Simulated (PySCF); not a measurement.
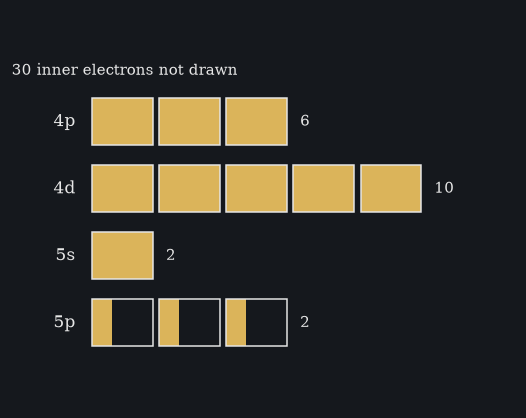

**Figure 1.** The outer shells of the nominal configuration: a box for each of the 2l + 1 orbitals, shaded by the share of the shell that is filled, with the electron count at the right.

# Atomic calculation for I³⁺

- system: I³⁺, configuration 1s2 2s2 2p6 3s2 3p6 3d10 4s2 4p6 4d10 5s2 5p2, multiplicity 3.
- method: unrestricted M06-L, x2c-TZVPPall, spin-free X2C-1e, Gaussian nucleus (PySCF)

**The input**
```python
from pyscf import gto, scf, dft, mp, cc
import basis_set_exchange as bse
mol = gto.M(atom="I 0 0 0", charge=3, spin=2, symmetry="D2h",
            basis=gto.basis.parse(bse.get_basis("x2c-TZVPPall", elements=["I"], fmt="nwchem")),
            nucmod="G")
mf = dft.UKS(mol, xc="M06L").sfx2c1e()
mf.irrep_nelec = {'Ag': (9, 9), 'B1g': (2, 2), 'B2g': (2, 2), 'B3g': (2, 2), 'B1u': (4, 3), 'B2u': (4, 3), 'B3u': (3, 3)}
mf.kernel()
```

The script is an equivalent of what the driver set up; the driver started from orbitals of its own, so the log can be shorter than this script's would be, and it computed the properties (radii, ⟨L²⟩, response) afterwards. It held the occupations shell by shell, which the script's counts by irreducible representation don't always enforce.

Hardware: 1 CPU thread, shared host.

**Log (extracts)**
```
damping factor = 0
level_shift factor = 0
DIIS = <class 'pyscf.scf.diis.CDIIS'>
diis_start_cycle = 1
diis_space = 10
diis_damp = 0
SCF conv_tol = 1e-09
SCF conv_tol_grad = None
number electrons alpha = 26  beta = 24
XC functionals = M06L
    Y. Zhao and D. G. Truhlar.,  J. Chem. Phys. 125, 194101 (2006)
    Y. Zhao and D. G. Truhlar.,  J. Chem. Phys. 125, 194101 (2006)
    Y. Zhao and D. G. Truhlar.,  Theor. Chem. Acc. 120, 215 (2008)
cycle= 1 E= -7113.24843003741  delta_E= -0.00587  |g|= 0.0249  |ddm|= 0.245
cycle= 2 E= -7113.24851424973  delta_E= -8.42e-05  |g|= 0.0151  |ddm|= 0.0358
cycle= 3 E= -7113.24854545549  delta_E= -3.12e-05  |g|= 0.00184  |ddm|= 0.0122
cycle= 4 E= -7113.24854591972  delta_E= -4.64e-07  |g|= 0.00012  |ddm|= 0.00188
cycle= 5 E= -7113.24854592722  delta_E= -7.5e-09  |g|= 9.94e-06  |ddm|= 0.000374
cycle= 6 E= -7113.24854592724  delta_E= -2.09e-11  |g|= 2.31e-07  |ddm|= 1.53e-05
converged SCF energy = -7113.24854592724  <S^2> = 2.0014931  2S+1 = 3.0009952
```

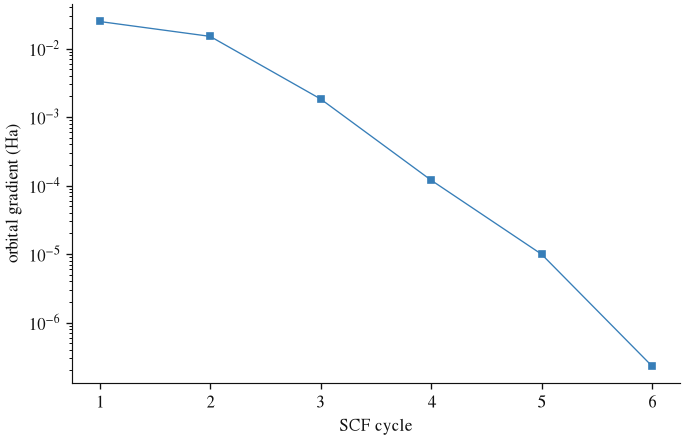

**Figure 2.** Convergence: orbital gradient against the SCF cycle. The residual falls at every step. It goes from 0.025 to 2.3×10⁻⁷ in 6 steps.

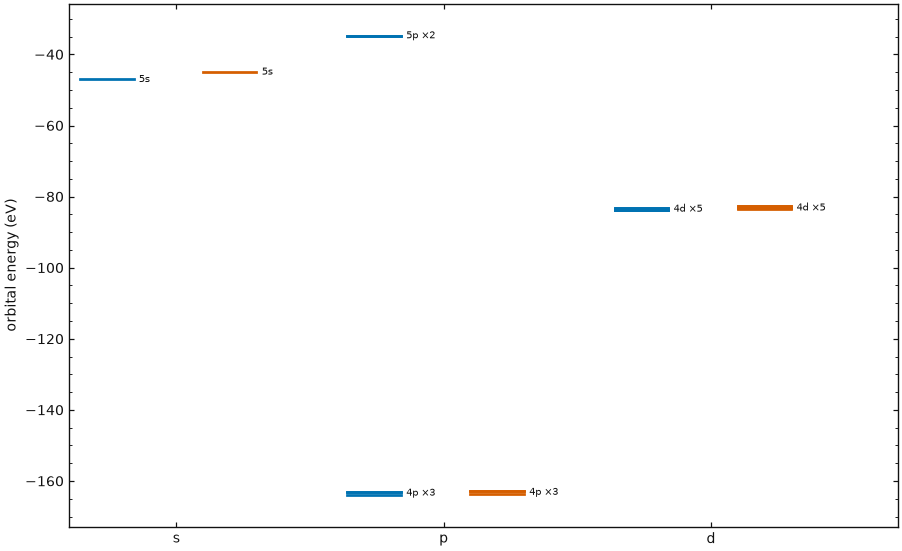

**Figure 3.** Orbital energies of the mean field, from the top down to −163.8 eV, by angular momentum, α spin at the left of each column and β at the right; ×n counts the orbitals under one label. The highest filled orbital is 5p α at −34.7 eV, the lowest empty one p α at −34.3 eV.

**Results in brief**

- outcome: converged
- total energy: −7113.2485 hartree
- ⟨S²⟩: 2.001
- ⟨L²⟩: 2.00
- SCF iterations: 6
- CPU time: 1.1 s (integrals apart)
